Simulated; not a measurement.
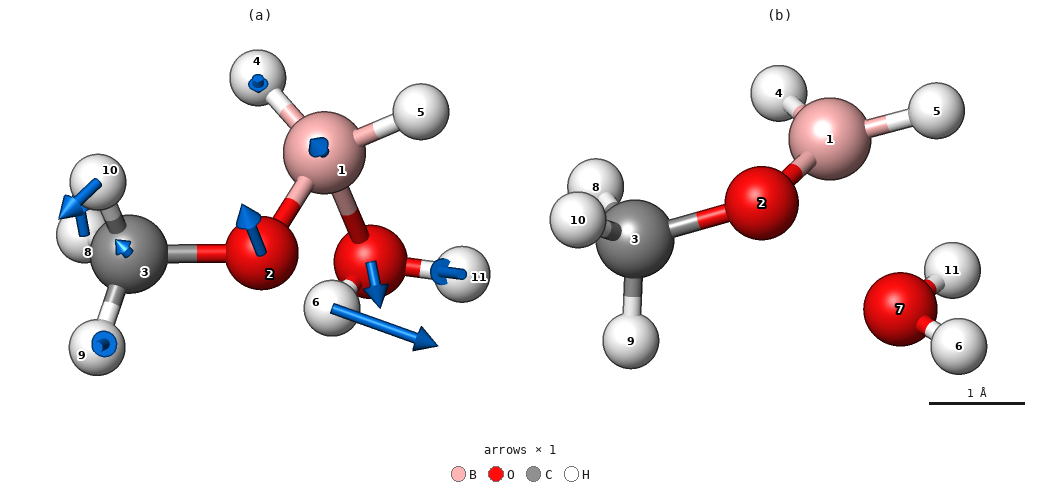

The structure of CH7BO2 (started from a transition state, displaced along its imaginary mode) before (left) and after (right) a relaxation, at one scale. The blue arrows give the displacements, at their true length.

Style: ball-and-stick. Shown at a tilt.

Computed with RKS PBE0-D4/def2-TZVP.

Input file:
```yaml
crystal:
  periodic: [false, false, false]
  atoms:
    - {symbol: B, position_ang: [0.034942, 0.952866, 0.382972]}
    - {symbol: O, position_ang: [0.159068, -0.487656, 0.474656]}
    - {symbol: C, position_ang: [-0.870450, -1.292071, -0.016712]}
    - {symbol: H, position_ang: [-0.936275, 1.388046, -0.183138]}
    - {symbol: H, position_ang: [0.437187, 1.571578, 1.349179]}
    - {symbol: H, position_ang: [1.245587, 0.115522, -0.516324]}
    - {symbol: O, position_ang: [1.291280, 0.945452, -0.721884]}
    - {symbol: H, position_ang: [-1.234756, -0.953312, -0.997916]}
    - {symbol: H, position_ang: [-0.507150, -2.320332, -0.120046]}
    - {symbol: H, position_ang: [-1.700966, -1.279746, 0.689443]}
    - {symbol: H, position_ang: [2.081533, 1.359653, -0.340230]}
basis:
  gaussian: {orbitals: def2-TZVP}
hamiltonian: {xc: pbe0, dispersion: d4}
relax: {f_tol: 0.005, max_steps: 200}
```

Run as
```bash
dft run in.yaml --threads 4 --pin off --events-out ev --progress --plain --max-ram 9574MiB
```

What changed between the two?

The atom that moves furthest after the best rigid fit is H6 (1.20 Å). By element the largest moves are H 1.20 Å, O 0.69 Å, B 0.30 Å, C 0.23 Å. Near-neighbour distances that change, for instance: B1–H6 1.725 → 2.651 Å, B1–O7 1.673 → 2.323 Å, H6–O7 0.856 → 0.961 Å, B1–O2 1.449 → 1.351 Å. Bonds break, among them: B1–O7 (1.67 → 2.32 Å). Bond angles that change, for instance: H6–O7–H11 111.3° → 105.5°, H4–B1–H5 117.1° → 121.7°, O2–B1–H4 117.2° → 120.6°. Among other motions, groups turn about O2–C3 by about 60°, B1–O2 by about 25°. Over 35 accepted moves (42 points after the start) the energy falls by 21.1 kcal/mol. Largest force component: 9.9 eV/Å at the start, 0.00066 eV/Å at the end. The line search rejected the trial steps at points 5, 10, 12, 16, 20, 28, 37 of the run, counted from 0. The forces were under the threshold at step 38 (counted from 0), but the run went on from there.

A run of the PBE0-D4/def2-TZVP calculation behind this (11 atoms in its input) needed 71 s of wall time on 4 threads of Arm Neoverse V1. The host was shared, so the time is rough. The program was a development build.
